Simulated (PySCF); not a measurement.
```
atom    x (Å)    y (Å)    z (Å)
  Si   1.0364   1.1206   1.6815
   H   1.1483   0.8157   3.1340
   H   2.4102   1.2370   1.0970
   H   0.3328   2.4279   1.4761
   O   0.1568  -0.1151   1.0004
   C  -0.4747  -0.0737  -0.2672
   C  -1.4647  -1.2196  -0.3206
   C   0.5507  -0.1383  -1.3868
   H  -1.0343   0.8803  -0.3579
   H  -0.9341  -2.1805  -0.2350
   H  -2.0276  -1.2109  -1.2658
   H  -2.1767  -1.1472   0.5139
   H   1.2496   0.7119  -1.3431
   H   1.1364  -1.0680  -1.3117
   H   0.0581  -0.1162  -2.3708
```

Geometry: PBE0-D3(BJ)/def2-SVP.

Level of theory: PySCF 2.14.0, wB97X-D/def2-SVPD, SCF density, gas phase.

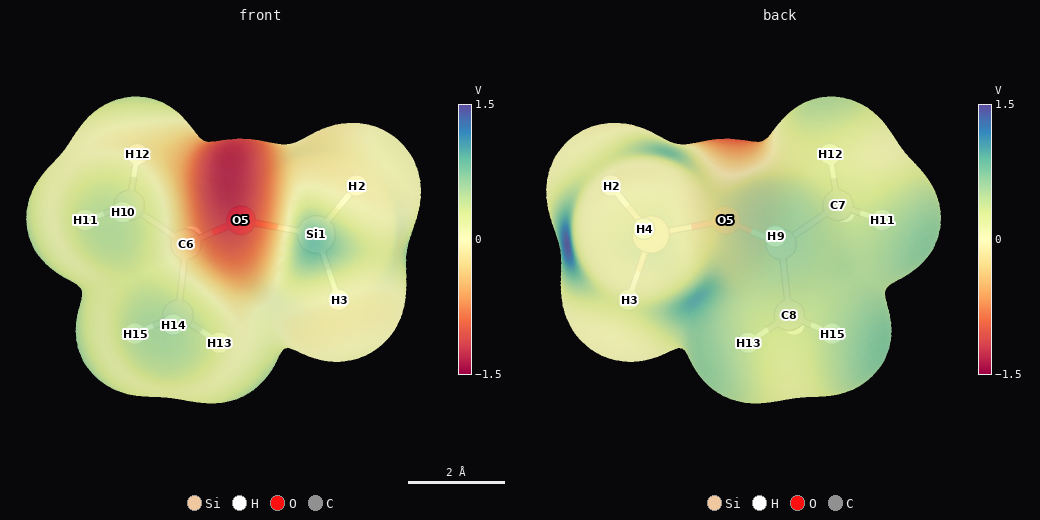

C3H10OSi (SiH3(OiPr)). The molecular electrostatic potential painted on the density surface at 0.002 e/bohr³, seen from the front and from behind; red is negative and blue positive.

### Describe the electrostatic potential map.

The most negative region (about −1.3 V) lies over O5, the most positive (about +1.3 V) over Si1. O5 is a likely acceptor of a hydrogen bond.

### What dipole moment does the calculation give?

Its dipole moment is 1.19 D.

Cost: the TDDFT wB97X-D/def2-SVPD run behind this (15 atoms in its input) needed 31 s of wall time on one thread of Arm Neoverse V1, with a peak memory of 0.91 GiB. The host was shared, so the time is rough.
